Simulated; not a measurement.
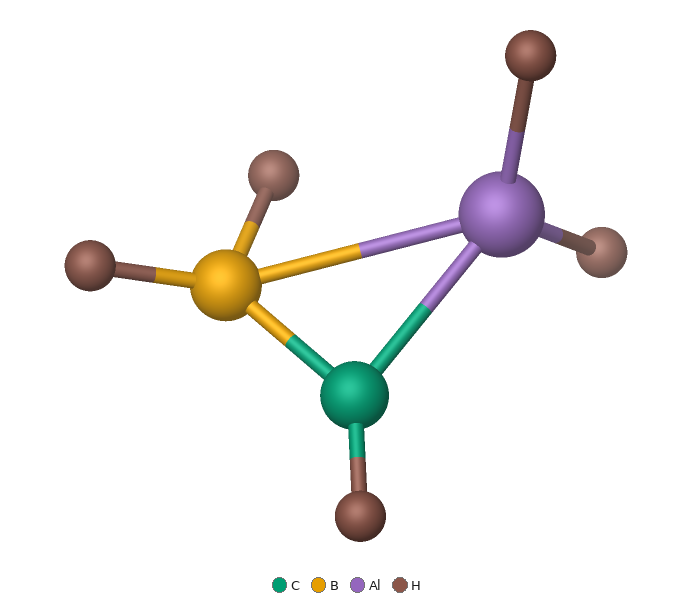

The picture shows a molecular structure as a ball-and-stick model. Every bond is drawn as one stick, whatever its order.

Charge 0, doublet. The geometry was computed by an optimisation with PBE0-D4/def2-TZVP. No frequency run is at hand to confirm it as a minimum.

Q: Which formula does it have?

A: CH₅AlB, 8 atoms: 1 carbon, 5 hydrogen, 1 aluminium and 1 boron.

Q: How many bonds of each kind are drawn?

A: 2 Al–H, 2 B–H, 1 C–B, 1 Al–B, 1 C–Al, 1 C–H. Sticks follow a distance rule.

Run time: the PBE0-D4/def2-TZVP run behind this (8 atoms in its input) took 27 s of wall time on 2 threads of Arm Neoverse V1. The host was shared with other jobs. The program was a development build.
